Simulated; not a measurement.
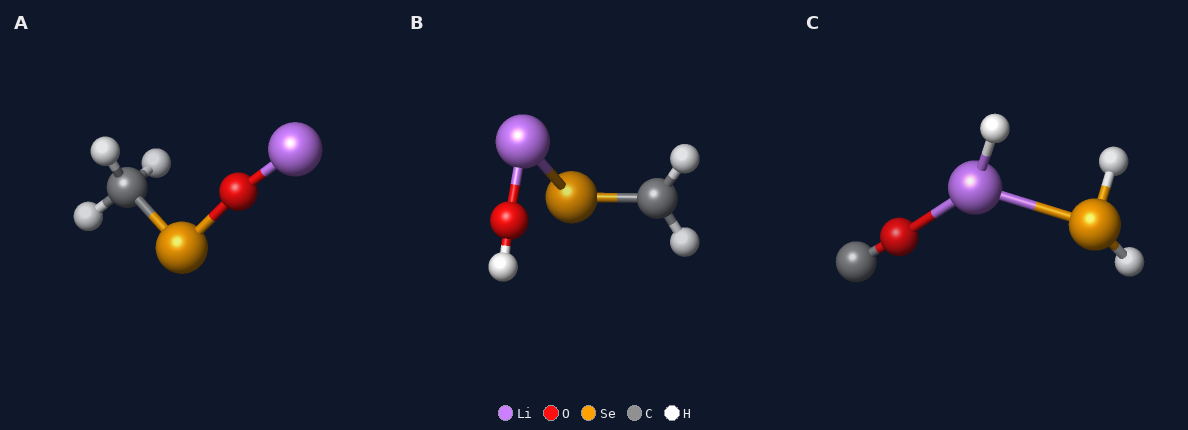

3 stationary structures of one formula. Geometries: PBE0-D4/def2-TZVP. Electronic energies: RHF-CCSD(T) (frozen core)/def2-TZVPP, without zero-point energy. No frequency run is at hand to confirm each as a minimum. Each is one conformer, not always the lowest.

Which structure is the most stable?

Answer. A is lowest (Cs); B lies 0.329 eV above it (C1), C lies 1.612 eV above it (C1).

Run times: 3 timed runs behind this (CCSD(T)/def2-TZVPP; inputs of 7 atoms) needed 67 to 72 s of wall time each, on 2 threads of Arm Neoverse V2. The hosts were shared, so the times are rough. The program was a development build.
